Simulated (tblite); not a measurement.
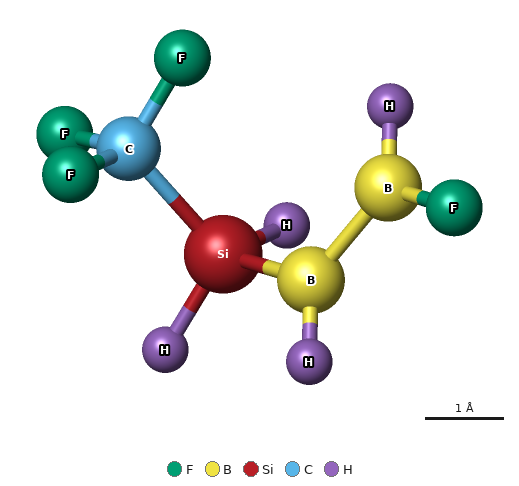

Fig. 1: The input geometry (ball-and-stick view, seen at a tilt). Bond lengths as drawn: B–B 1.65 Å, B–F 1.46 Å, B–H 1.17 to 1.18 Å, B–Si 1.96 Å, C–F 1.38 to 1.39 Å, C–Si 1.87 Å and H–Si 1.46 to 1.48 Å.

**Run report: CH4B2F4Si, geometry relaxation (part 1 of 2)**

CH4B2F4Si, computed with GFN2-xTB geometry optimisation, gas phase (tblite 0.8.0).

It belongs to a series of runs on one base structure; here: H on B replaced by F.

Log
```
step      E/eV     max force
  0    -742.26658    3.374
  1    -742.66626    1.813
  2    -742.79183    2.737
  3    -742.87731    0.617
  4    -742.93102    0.438
  5    -742.95055    0.376
  6    -742.96464    0.337
  7    -742.98238    0.259
  8    -742.99166    0.212
  9    -742.99696    0.172
 10    -743.00089    0.184
 11    -743.00591    0.179
 12    -743.01111    0.253
 13    -743.01529    0.220
 14    -743.01749    0.115
 15    -743.01851    0.070
 16    -743.01925    0.070
 17    -743.02009    0.078
 18    -743.02127    0.121
 19    -743.02277    0.131
 20    -743.02416    0.085
 21    -743.02511    0.073
 22    -743.02579    0.083
 23    -743.02662    0.099
 24    -743.02788    0.103
 25    -743.02961    0.130
 26    -743.03212    0.155
 27    -743.03640    0.219
 28    -743.04366    0.393
 29    -743.05419    0.478
 30    -743.07673    0.589
 31    -743.09750    0.574
 32    -743.09593    0.636
 33    -743.11392    0.444
 34    -743.12836    0.263
 35    -743.13698    0.227
 36    -743.15900    0.402
 37    -743.16494    0.325
 38    -743.17972    0.281
 39    -743.18651    0.300
 40    -743.19674    0.273
 41    -743.20796    0.388
 42    -743.22095    0.365
 43    -743.23339    0.410
 44    -743.24512    0.374
 45    -743.25296    0.291
 46    -743.25959    0.334
 47    -743.27104    0.279
 48    -743.28028    0.259
 49    -743.28837    0.256
 50    -743.29711    0.274
 51    -743.30753    0.242
 52    -743.31523    0.375
 53    -743.32091    0.257
 54    -743.32367    0.181
 55    -743.32636    0.139
 56    -743.32865    0.137
 57    -743.33261    0.173
 58    -743.33651    0.183
 59    -743.33930    0.155
 60    -743.34063    0.234
 61    -743.34210    0.124
 62    -743.34344    0.090
 63    -743.34567    0.106
 64    -743.34767    0.109
 65    -743.34945    0.083
 66    -743.35031    0.062
 67    -743.35061    0.038
 68    -743.35076    0.031
 69    -743.35094    0.032
 70    -743.35117    0.048
 71    -743.35142    0.082
 72    -743.35168    0.068
 73    -743.35200    0.068
 74    -743.35250    0.078
 75    -743.35321    0.084
 76    -743.35382    0.062
 77    -743.35412    0.034
 78    -743.35424    0.042
 79    -743.35436    0.032
 80    -743.35458    0.047
 81    -743.35501    0.065
 82    -743.35561    0.062
 83    -743.35607    0.046
 84    -743.35630    0.037
 85    -743.35641    0.026
 86    -743.35649    0.018
 87    -743.35655    0.016
 88    -743.35658    0.015
 89    -743.35661    0.017
 90    -743.35665    0.023
 91    -743.35671    0.022
 92    -743.35675    0.015
 93    -743.35677    0.006
```

Trajectory as extended XYZ (Å, eV, eV/Å), 39 of the 94 frames kept, from step=0 to step=93
```
12
Properties=species:S:1:pos:R:3:forces:R:3 step=0 energy=-742.26658
F     3.5416   -0.0672    0.3206   -3.0620   1.1400  -0.8400
B     2.1700    0.2797   -0.0429    2.9360  -0.6520   0.7900
B     1.0443   -0.9220   -0.1744   -0.0540  -0.5410   0.1790
Si   -0.7919   -0.4680   -0.6748    1.2250  -1.9010  -1.0790
C    -1.5593    0.6244    0.6408   -0.7150   0.6920   0.2920
F    -2.8751    0.8914    0.2895    1.2610   0.1710   1.0810
F    -0.8541    1.8159    0.7065   -1.1300  -0.9890   0.4530
F    -1.5162   -0.0061    1.8631   -0.3570   1.1340  -0.8490
H     1.8855    1.4000   -0.2216    0.6810   0.2190   0.1140
H     1.3334   -2.0472    0.0033   -0.0900   0.0670  -0.0510
H    -1.5777   -1.7167   -0.7753   -0.3570   0.3670   0.0330
H    -0.7992    0.2153   -1.9607   -0.3380   0.2930  -0.1230
12
Properties=species:S:1:pos:R:3:forces:R:3 step=2 energy=-742.79183
F     3.4457   -0.0262    0.2935    2.0620  -0.1140   0.4860
B     2.2506    0.2637   -0.0201   -2.5930   0.6410  -0.5950
B     1.0518   -0.9373   -0.1664    0.4780  -0.0480   0.1430
Si   -0.7506   -0.5270   -0.7082    0.2990  -0.2330  -0.3210
C    -1.5689    0.6288    0.6289    0.4070  -0.5620  -0.5650
F    -2.8420    0.9031    0.3302   -0.2490   0.2910   0.3440
F    -0.8933    1.7900    0.7263   -0.2260   0.1440   0.2350
F    -1.5315    0.0343    1.8426   -0.1970   0.2940   0.1010
H     1.9185    1.4012   -0.2151    0.7270  -0.1170   0.1570
H     1.3311   -2.0506    0.0027    0.0600  -0.3360   0.0740
H    -1.5966   -1.7071   -0.7751   -0.5130  -0.0550  -0.0500
H    -0.8135    0.2263   -1.9654   -0.2570   0.0940  -0.0090
12
Properties=species:S:1:pos:R:3:forces:R:3 step=5 energy=-742.95055
F     3.4638   -0.0015    0.2940   -0.0770   0.1870  -0.0560
B     2.2105    0.2735   -0.0236    0.3350  -0.0160   0.1690
B     1.0764   -0.9510   -0.1572   -0.0130  -0.1980  -0.0300
Si   -0.7241   -0.5611   -0.7390   -0.1570  -0.0030  -0.0530
C    -1.5574    0.6074    0.6022   -0.1090   0.1180   0.1510
F    -2.8414    0.9202    0.3601   -0.0740  -0.0450  -0.1120
F    -0.9166    1.7875    0.7421    0.1230   0.0360  -0.1350
F    -1.5459    0.0605    1.8391    0.0420  -0.1690   0.0140
H     1.9692    1.4066   -0.2057    0.2230   0.2410   0.0160
H     1.3371   -2.0724    0.0086    0.1670  -0.2040   0.1170
H    -1.6353   -1.7057   -0.7789   -0.2860   0.0430  -0.0700
H    -0.8351    0.2354   -1.9678   -0.1740   0.0120  -0.0120
12
Properties=species:S:1:pos:R:3:forces:R:3 step=7 energy=-742.98238
F     3.4695    0.0245    0.2907    0.1570  -0.0290   0.0380
B     2.2152    0.2788   -0.0126    0.1430   0.1320   0.0380
B     1.0869   -0.9729   -0.1555   -0.1270  -0.0480  -0.0700
Si   -0.7246   -0.5776   -0.7563   -0.1910   0.0270   0.1730
C    -1.5598    0.6056    0.6001   -0.0860   0.1150   0.1040
F    -2.8471    0.9248    0.3653    0.0380  -0.1010  -0.1400
F    -0.9179    1.7888    0.7387    0.1020  -0.0770  -0.1460
F    -1.5493    0.0593    1.8386    0.0750  -0.1540  -0.0390
H     2.0117    1.4270   -0.1995    0.0060   0.0160   0.0220
H     1.3538   -2.0989    0.0212    0.1230   0.0060   0.0870
H    -1.6772   -1.7007   -0.7866   -0.1170   0.1430  -0.0700
H    -0.8601    0.2407   -1.9700   -0.1230  -0.0320   0.0030
12
Properties=species:S:1:pos:R:3:forces:R:3 step=10 energy=-743.00089
F     3.4874    0.0335    0.2932    0.0170  -0.0530   0.0280
B     2.2303    0.2889   -0.0047    0.0070  -0.0520  -0.0540
B     1.0832   -0.9841   -0.1603    0.0440   0.1300   0.0210
Si   -0.7433   -0.5785   -0.7478    0.0590  -0.0280   0.0200
C    -1.5644    0.6084    0.6042    0.0700  -0.1290  -0.1110
F    -2.8492    0.9182    0.3541    0.0430  -0.0080   0.0240
F    -0.9078    1.7842    0.7235   -0.0270  -0.0700   0.0020
F    -1.5440    0.0443    1.8359   -0.0040   0.0550  -0.0380
H     2.0318    1.4398   -0.1940   -0.0230  -0.0540   0.0440
H     1.3739   -2.1086    0.0358    0.0120   0.1690   0.0180
H    -1.7117   -1.6849   -0.7976   -0.1110   0.1020  -0.0340
H    -0.8850    0.2382   -1.9683   -0.0870  -0.0630   0.0790
12
Properties=species:S:1:pos:R:3:forces:R:3 step=12 energy=-743.01111
F     3.5009    0.0317    0.2981   -0.1350  -0.0340  -0.0160
B     2.2429    0.2916   -0.0056    0.0290  -0.1150  -0.0260
B     1.0832   -0.9766   -0.1620    0.1200   0.1230   0.0470
Si   -0.7500   -0.5830   -0.7378    0.1440  -0.0900  -0.1870
C    -1.5615    0.5989    0.5967    0.0200  -0.0480   0.0080
F    -2.8438    0.9116    0.3485   -0.0370   0.0010   0.0100
F    -0.9039    1.7717    0.7130    0.0280   0.0280   0.0110
F    -1.5402    0.0399    1.8290   -0.0160   0.0210   0.0470
H     2.0396    1.4402   -0.1857    0.0070   0.0080   0.0360
H     1.3881   -2.0943    0.0471   -0.0280   0.1290   0.0070
H    -1.7439   -1.6619   -0.8084   -0.0910   0.0160   0.0040
H    -0.9101    0.2295   -1.9589   -0.0420  -0.0390   0.0590
12
Properties=species:S:1:pos:R:3:forces:R:3 step=15 energy=-743.01851
F     3.5030    0.0264    0.3009   -0.0130  -0.0680  -0.0070
B     2.2502    0.2896   -0.0090   -0.0220   0.0550   0.0040
B     1.0920   -0.9624   -0.1605   -0.0200   0.0070  -0.0340
Si   -0.7431   -0.5971   -0.7458   -0.0180  -0.0130  -0.0320
C    -1.5578    0.5891    0.5917    0.0050   0.0220   0.0470
F    -2.8410    0.9066    0.3464    0.0120  -0.0370  -0.0240
F    -0.8999    1.7634    0.7065    0.0370   0.0040  -0.0150
F    -1.5392    0.0393    1.8279    0.0030  -0.0190   0.0400
H     2.0485    1.4403   -0.1757    0.0150   0.0330   0.0210
H     1.3965   -2.0743    0.0574    0.0000   0.0170   0.0480
H    -1.7752   -1.6432   -0.8158    0.0070  -0.0240   0.0170
H    -0.9329    0.2218   -1.9501   -0.0060   0.0250  -0.0640
12
Properties=species:S:1:pos:R:3:forces:R:3 step=17 energy=-743.02009
F     3.5003    0.0190    0.3004    0.0070  -0.0390  -0.0090
B     2.2499    0.2923   -0.0094   -0.0300   0.0320   0.0040
B     1.0927   -0.9582   -0.1628   -0.0550  -0.0120  -0.0410
Si   -0.7427   -0.6002   -0.7514   -0.0550   0.0470   0.0290
C    -1.5564    0.5888    0.5952    0.0440  -0.0480  -0.0360
F    -2.8403    0.9025    0.3437    0.0600  -0.0190   0.0170
F    -0.8953    1.7631    0.7043   -0.0200  -0.0430   0.0140
F    -1.5388    0.0375    1.8320    0.0020   0.0380  -0.0160
H     2.0505    1.4434   -0.1722    0.0290   0.0410   0.0260
H     1.3972   -2.0683    0.0630    0.0030   0.0120   0.0510
H    -1.7793   -1.6428   -0.8152    0.0210  -0.0230   0.0110
H    -0.9366    0.2222   -1.9536   -0.0070   0.0150  -0.0510
12
Properties=species:S:1:pos:R:3:forces:R:3 step=20 energy=-743.02416
F     3.4920   -0.0076    0.2969   -0.0410   0.0590  -0.0340
B     2.2475    0.3030   -0.0100    0.0000  -0.0640  -0.0150
B     1.0864   -0.9460   -0.1759   -0.0300   0.0030   0.0110
Si   -0.7508   -0.6029   -0.7655   -0.0220   0.0470  -0.0130
C    -1.5451    0.5787    0.5986    0.0200  -0.0510  -0.0650
F    -2.8280    0.8871    0.3381    0.0100   0.0270   0.0270
F    -0.8846    1.7535    0.6993   -0.0220  -0.0310   0.0310
F    -1.5358    0.0381    1.8399    0.0410   0.0260  -0.0550
H     2.0640    1.4598   -0.1552    0.0570   0.0030   0.0520
H     1.4011   -2.0456    0.0903   -0.0370   0.0260   0.0300
H    -1.7927   -1.6423   -0.8131    0.0380  -0.0160  -0.0050
H    -0.9529    0.2235   -1.9693   -0.0150  -0.0300   0.0370
12
Properties=species:S:1:pos:R:3:forces:R:3 step=22 energy=-743.02579
F     3.4874   -0.0134    0.2935    0.0040   0.0350  -0.0280
B     2.2451    0.3042   -0.0115   -0.0090  -0.0100  -0.0210
B     1.0820   -0.9419   -0.1800   -0.0090   0.0180   0.0220
Si   -0.7543   -0.6021   -0.7715    0.0160  -0.0190  -0.0200
C    -1.5400    0.5725    0.5957   -0.0320   0.0420   0.0090
F    -2.8225    0.8836    0.3386   -0.0410   0.0200  -0.0100
F    -0.8828    1.7478    0.6999    0.0330   0.0160  -0.0120
F    -1.5322    0.0404    1.8389    0.0550  -0.0590  -0.0210
H     2.0731    1.4653   -0.1456    0.0280  -0.0280   0.0490
H     1.3996   -2.0364    0.1020   -0.0520   0.0120   0.0280
H    -1.7944   -1.6435   -0.8124    0.0330  -0.0170  -0.0120
H    -0.9596    0.2228   -1.9735   -0.0260  -0.0120   0.0150
12
Properties=species:S:1:pos:R:3:forces:R:3 step=24 energy=-743.02788
F     3.4823   -0.0165    0.2862    0.0760  -0.0360  -0.0240
B     2.2412    0.3040   -0.0154    0.0080   0.0670   0.0010
B     1.0755   -0.9353   -0.1826    0.0200   0.0140   0.0190
Si   -0.7575   -0.6019   -0.7800    0.0270  -0.0540   0.0180
C    -1.5366    0.5685    0.5920   -0.0340   0.0810   0.0360
F    -2.8196    0.8819    0.3388   -0.0300   0.0130   0.0040
F    -0.8778    1.7425    0.6997    0.0380   0.0410  -0.0470
F    -1.5223    0.0375    1.8349    0.0260  -0.0990  -0.0110
H     2.0865    1.4694   -0.1290   -0.0440  -0.0180   0.0280
H     1.3920   -2.0242    0.1191   -0.0610  -0.0080   0.0370
H    -1.7924   -1.6472   -0.8128    0.0140  -0.0290  -0.0180
H    -0.9701    0.2207   -1.9770   -0.0390   0.0270  -0.0450
12
Properties=species:S:1:pos:R:3:forces:R:3 step=27 energy=-743.03640
F     3.4714   -0.0517    0.2452    0.1030  -0.0780  -0.1050
B     2.2350    0.3165   -0.0302    0.1640   0.0500   0.1370
B     1.0511   -0.8947   -0.1935    0.1080  -0.0380   0.0450
Si   -0.7717   -0.6072   -0.8176   -0.0100   0.0360  -0.0200
C    -1.5205    0.5588    0.5813    0.0880  -0.0740  -0.0770
F    -2.8072    0.8715    0.3400    0.0870   0.0520   0.1700
F    -0.8443    1.7239    0.6857   -0.1020   0.0210  -0.0220
F    -1.4720    0.0035    1.8151   -0.0990   0.0220  -0.0850
H     2.1329    1.4909   -0.0426   -0.1840   0.0230  -0.0140
H     1.3449   -1.9571    0.2145   -0.0840   0.0170   0.0540
H    -1.7860   -1.6691   -0.8191   -0.0300  -0.0540  -0.0250
H    -1.0324    0.2141   -2.0048   -0.0420   0.0220  -0.0580
12
Properties=species:S:1:pos:R:3:forces:R:3 step=29 energy=-743.05419
F     3.4703   -0.1084    0.1635    0.0170   0.0910  -0.2550
B     2.2398    0.3372   -0.0465    0.2740  -0.1600   0.3580
B     1.0227   -0.8277   -0.1957    0.1050  -0.0910   0.0740
Si   -0.7868   -0.6133   -0.8726   -0.0690   0.1790  -0.1860
C    -1.4949    0.5488    0.5557    0.1890  -0.2940  -0.1540
F    -2.7882    0.8702    0.3615    0.2140   0.0490   0.2920
F    -0.7992    1.7031    0.6603   -0.2270  -0.0350   0.0510
F    -1.3906   -0.0621    1.7648   -0.2250   0.2480  -0.1360
H     2.1753    1.5089    0.0983   -0.1840  -0.0670  -0.0610
H     1.2402   -1.8443    0.3668   -0.0520   0.1600   0.0360
H    -1.7555   -1.7161   -0.8337   -0.0490  -0.0200  -0.0230
H    -1.1318    0.2031   -2.0484    0.0090  -0.0600   0.0050
12
Properties=species:S:1:pos:R:3:forces:R:3 step=32 energy=-743.09593
F     3.5110   -0.1155    0.0538    0.2900   0.1360  -0.1840
B     2.2734    0.3267   -0.0131   -0.3230  -0.4540   0.0650
B     1.0233   -0.7874   -0.1613   -0.2340   0.4010  -0.3900
Si   -0.7792   -0.6072   -0.9179    0.0550   0.0410  -0.1230
C    -1.4751    0.5386    0.5117   -0.1100   0.1340   0.1070
F    -2.7639    0.9033    0.4366   -0.2020  -0.1340  -0.1860
F    -0.8026    1.7026    0.6457    0.2100  -0.0230  -0.0260
F    -1.3504   -0.1053    1.6876    0.0640  -0.0610   0.3420
H     2.1409    1.4709    0.1926    0.0560   0.2340   0.1010
H     1.1100   -1.7498    0.4688    0.1330  -0.4020   0.4740
H    -1.6934   -1.7663   -0.8563    0.0240   0.1310  -0.0200
H    -1.1928    0.1887   -2.0742    0.0380  -0.0050  -0.1610
12
Properties=species:S:1:pos:R:3:forces:R:3 step=34 energy=-743.12836
F     3.5079   -0.1301    0.0189    0.1060   0.1460  -0.1920
B     2.2688    0.3255   -0.0103   -0.1370  -0.0420   0.1120
B     1.0045   -0.7633   -0.1721   -0.0680  -0.0430   0.0350
Si   -0.7902   -0.6083   -0.9489    0.0560  -0.0080   0.0070
C    -1.4634    0.5279    0.5054   -0.0490   0.0610   0.1510
F    -2.7539    0.8911    0.4378   -0.1050  -0.1090  -0.1140
F    -0.7802    1.6872    0.6362    0.1040  -0.0380  -0.0300
F    -1.3234   -0.1211    1.6822   -0.0010   0.0200   0.1660
H     2.1750    1.4848    0.2471    0.0090  -0.2380   0.0020
H     1.0863   -1.7043    0.5372    0.0070   0.1160   0.0550
H    -1.6962   -1.7734   -0.8622    0.0280   0.1370  -0.0460
H    -1.2340    0.1833   -2.0973    0.0510  -0.0030  -0.1450
12
Properties=species:S:1:pos:R:3:forces:R:3 step=37 energy=-743.16494
F     3.5287   -0.1100   -0.0857   -0.1810   0.0710  -0.0890
B     2.2687    0.2921    0.0224    0.1500   0.0780  -0.2770
B     0.9815   -0.7341   -0.1566    0.1350  -0.1170   0.1190
Si   -0.7861   -0.5947   -0.9835    0.0030   0.0800   0.0990
C    -1.4562    0.5209    0.5040    0.0420  -0.1040  -0.0140
F    -2.7506    0.8781    0.4528    0.0470  -0.0390  -0.0460
F    -0.7536    1.6711    0.6225   -0.0690  -0.0040   0.0250
F    -1.2933   -0.1387    1.6750   -0.0630   0.1010   0.0620
H     2.1703    1.4343    0.3199   -0.0130  -0.0780   0.1570
H     1.0138   -1.6125    0.6293   -0.0770   0.0000   0.0560
H    -1.6567   -1.7753   -0.8833   -0.0820   0.0140  -0.0550
H    -1.2655    0.1681   -2.1427    0.1080   0.0000  -0.0360
12
Properties=species:S:1:pos:R:3:forces:R:3 step=39 energy=-743.18651
F     3.5221   -0.0944   -0.1689    0.2480  -0.0610  -0.1580
B     2.2725    0.2780    0.0071   -0.1550   0.0840  -0.1300
B     0.9751   -0.7191   -0.1356    0.0190  -0.0230  -0.0970
Si   -0.7788   -0.5810   -0.9998    0.0010  -0.0400   0.0300
C    -1.4456    0.5040    0.5030    0.0030   0.0440   0.0110
F    -2.7409    0.8599    0.4543    0.0440  -0.0130  -0.0400
F    -0.7401    1.6540    0.6172   -0.0920   0.0820  -0.0130
F    -1.2761   -0.1368    1.6803   -0.0860  -0.0150   0.0480
H     2.1706    1.3875    0.3945   -0.0360   0.0830   0.1410
H     0.9534   -1.5368    0.7044   -0.0370  -0.1190   0.1300
H    -1.6358   -1.7719   -0.9030   -0.0890  -0.0030  -0.0560
H    -1.2752    0.1560   -2.1794    0.1790  -0.0200   0.1350
12
Properties=species:S:1:pos:R:3:forces:R:3 step=42 energy=-743.22095
F     3.5504   -0.0052   -0.3212   -0.2390  -0.0030  -0.1570
B     2.2812    0.2584   -0.0372    0.2620  -0.2100   0.1420
B     0.9962   -0.7601   -0.1007   -0.1090   0.2010  -0.2170
Si   -0.7549   -0.5720   -0.9825    0.0200  -0.2180   0.0380
C    -1.4500    0.4997    0.5172   -0.0010   0.0810   0.0000
F    -2.7439    0.8413    0.4415   -0.1320   0.0150  -0.0910
F    -0.7641    1.6638    0.6157   -0.0170   0.0580   0.0360
F    -1.3046   -0.1127    1.7139    0.0180  -0.0120  -0.0610
H     2.1541    1.3086    0.4882   -0.1030   0.1080   0.0210
H     0.8894   -1.5216    0.7839    0.1440  -0.1100   0.0960
H    -1.6464   -1.7446   -0.9537   -0.0240   0.0010   0.0240
H    -1.2064    0.1439   -2.1912    0.1810   0.0890   0.1700
12
Properties=species:S:1:pos:R:3:forces:R:3 step=44 energy=-743.24512
F     3.5647    0.0472   -0.3675   -0.3490  -0.0320  -0.1310
B     2.2876    0.2420   -0.0585    0.2640  -0.1460   0.1510
B     1.0197   -0.8003   -0.1070   -0.0170   0.0450   0.0840
Si   -0.7379   -0.5832   -0.9401   -0.0530  -0.1010   0.0350
C    -1.4640    0.5136    0.5411   -0.0750   0.0040  -0.1070
F    -2.7620    0.8328    0.4112   -0.0900   0.0120  -0.0960
F    -0.8026    1.6922    0.6276    0.0030  -0.0530   0.0910
F    -1.3618   -0.0755    1.7552    0.1250   0.0560  -0.1430
H     2.1147    1.2862    0.4757   -0.0770   0.0250   0.0110
H     0.9193   -1.5938    0.7622    0.2200   0.0520  -0.0180
H    -1.6769   -1.7147   -0.9698   -0.0210  -0.0410   0.0780
H    -1.0996    0.1527   -2.1561    0.0690   0.1790   0.0440
12
Properties=species:S:1:pos:R:3:forces:R:3 step=46 energy=-743.25959
F     3.5605    0.0448   -0.3750   -0.2110  -0.0290  -0.0800
B     2.2919    0.2300   -0.0457    0.0450   0.1030   0.0000
B     1.0215   -0.8022   -0.1136    0.0710  -0.1720   0.2770
Si   -0.7387   -0.5925   -0.9273   -0.0230   0.0760   0.0000
C    -1.4714    0.5200    0.5413   -0.0690  -0.0060  -0.1070
F    -2.7714    0.8324    0.3979   -0.0240   0.0120  -0.0710
F    -0.8136    1.6991    0.6369   -0.0130  -0.0410   0.0240
F    -1.3728   -0.0628    1.7573    0.0840   0.0000  -0.0930
H     2.0918    1.2914    0.4582    0.0350  -0.1080   0.0330
H     0.9505   -1.6165    0.7452    0.1600   0.1120  -0.0630
H    -1.6837   -1.7119   -0.9629   -0.0760  -0.0910   0.0620
H    -1.0635    0.1676   -2.1385    0.0210   0.1430   0.0190
12
Properties=species:S:1:pos:R:3:forces:R:3 step=49 energy=-743.28837
F     3.5298    0.0853   -0.4941   -0.1020   0.0030  -0.0450
B     2.2933    0.2169   -0.0513   -0.1890   0.0740   0.0140
B     1.0359   -0.8378   -0.0747   -0.0610   0.0950  -0.0010
Si   -0.7330   -0.6033   -0.9073    0.0590   0.0530  -0.0080
C    -1.4936    0.5266    0.5286    0.0960   0.0030   0.0210
F    -2.7947    0.8240    0.3562    0.0930  -0.0090   0.0670
F    -0.8413    1.7043    0.6534   -0.0370   0.1180  -0.2150
F    -1.3794   -0.0359    1.7534   -0.1690  -0.1830  -0.0570
H     2.0818    1.2513    0.5086    0.1180  -0.1430  -0.0170
H     0.9945   -1.6363    0.7828    0.0890  -0.0860   0.0860
H    -1.7138   -1.7079   -0.9682    0.0980   0.1120   0.0270
H    -0.9784    0.2120   -2.1135    0.0040  -0.0370   0.1280
```

Cost: the GFN2-xTB geometry optimisation behind this (12 atoms in its input) needed 0.9 s of wall time on one thread of Arm Neoverse N1, with a peak memory of 0.18 GiB. The host was shared with other jobs.
